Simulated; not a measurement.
# CH₄BO (doublet): what the fields show

Input

```
crystal:
  periodic: [false, false, false]
  atoms:
    - { symbol: C, position_ang: [-0.6232, 0.3848, -0.3111] }
    - { symbol: B, position_ang: [0.8829, 0.1522, -0.2173] }
    - { symbol: O, position_ang: [1.3933, -0.5799, 0.9094] }
    - { symbol: H, position_ang: [1.09941, 0.43995, -1.3305] }
    - { symbol: H, position_ang: [-0.8811, 0.9917, -1.269] }
    - { symbol: H, position_ang: [-1.0057, 1.0354, 0.5542] }
    - { symbol: H, position_ang: [1.4388, -1.5273, 0.6411] }
magnetization:
  spin_polarized: true
  initial_magnetization: 1
basis:
  gaussian: { orbitals: "6-31G*" }
hamiltonian:
  xc: pbe
  dispersion: d4
relax:
  f_tol: 0.02
  max_steps: 50
output:
  orbitals: {}
```

Command:

```sh
dft run input.yaml --threads 1 --pin off --max-ram 2048MiB --backend cpu --events-out ev --progress --plain --runs-dir out
```

The fields are those of the relaxed geometry.

Theory: UKS PBE-D4/6-31G* in the program.

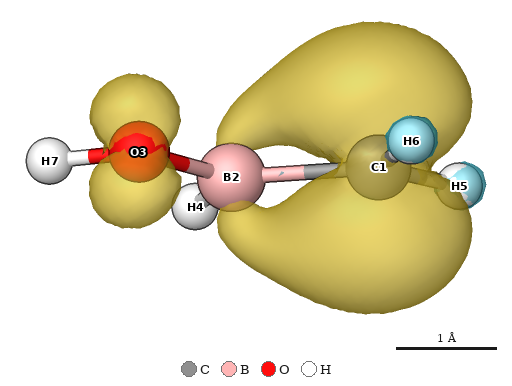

Figure 1. Isosurfaces of the spin density at +0.03 (yellow) and −0.03 e/Å³ (cyan), seen from one side.

### Which atoms carry the spin?

The unpaired spin (1 electron) lies mostly on C1 (about 0.7), B2 (about 0.1) and O3 (about 0.1), in electrons by Hirshfeld's partition.

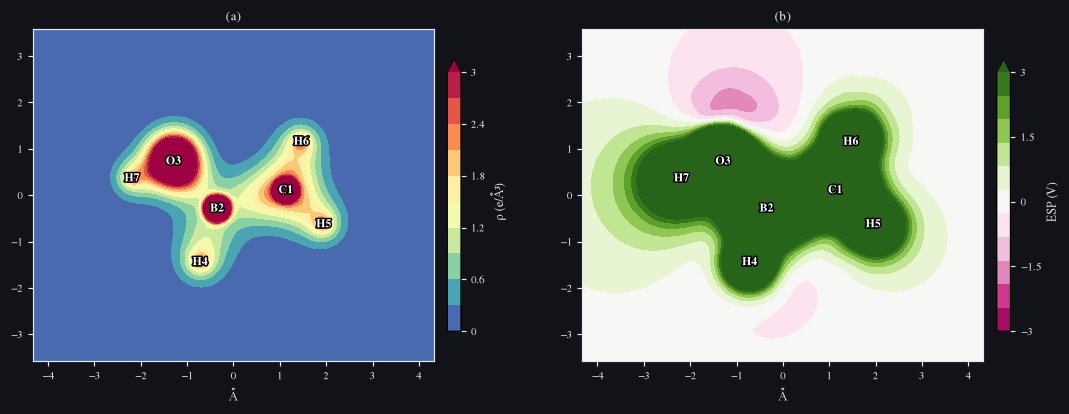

Figure 2. (a) electron density; (b) molecular electrostatic potential on the molecular plane.

### What do the fields say about this system?

Atoms in the plane: C, B, O and H. B–O (1.38 Å): ρ is about 2 e/Å³ halfway. C–B (1.54 Å): ρ is about 1.5 e/Å³ halfway. O–H (0.98 Å): the density is about 3.6 e/Å³ at the midpoint. C–H (1.10 Å): ρ at the midpoint is about 1.9 e/Å³. B–H (1.21 Å): ρ is about 1.2 e/Å³ halfway. In this plane, outside the dense part of the molecule, the potential is most negative (−1.6 V) near O3.

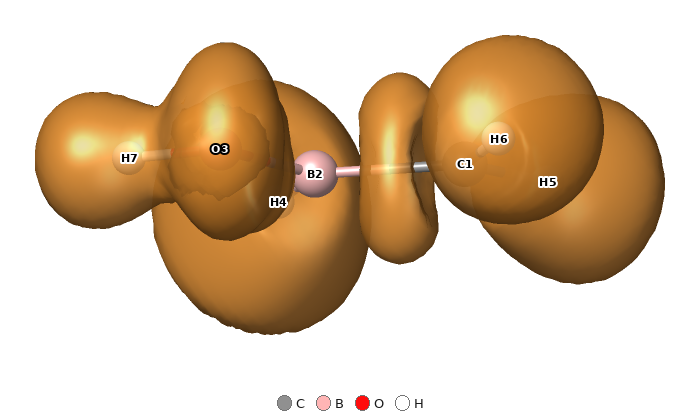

Figure 3. Isosurface of the electron localisation function at 0.75 (orange), seen from one side. Core shells and regions of very low density are left out.

### Where are the electrons localised?

The ELF exceeds this value in one region between bonded B–C atoms (shared pairs), three regions around hydrogen nuclei and one joined region spread over several atoms (H, O), in which their bonds and any lone pairs are merged. Along the contacts the grid gives the following. B–O (1.38 Å): the ELF peaks at about 0.90 between the atoms (a shared but strongly polarised pair). C–B (1.54 Å): the ELF peaks at about 0.95 between the atoms; a covalent bond.

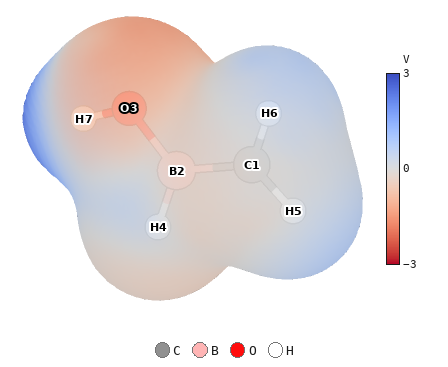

Figure 4. The molecular electrostatic potential painted on the density surface at 0.002 e/bohr³, seen at a tilt; the colour scale runs from red (negative) to blue (positive).

### Describe the electrostatic potential map.

The most negative region (about −1.3 V, or −30 kcal/mol for a unit charge) lies over O3, the most positive (about +2.6 V, or +60 kcal/mol for a unit charge) over H7. O3 is a likely acceptor of a hydrogen bond.

Time and hardware: the PBE-D4/6-31G* relaxation behind this (7 atoms in its input) took 11 s of wall time on one thread of Intel Xeon 6975P-C (Granite Rapids). The host was shared with other jobs. The program was a development build.
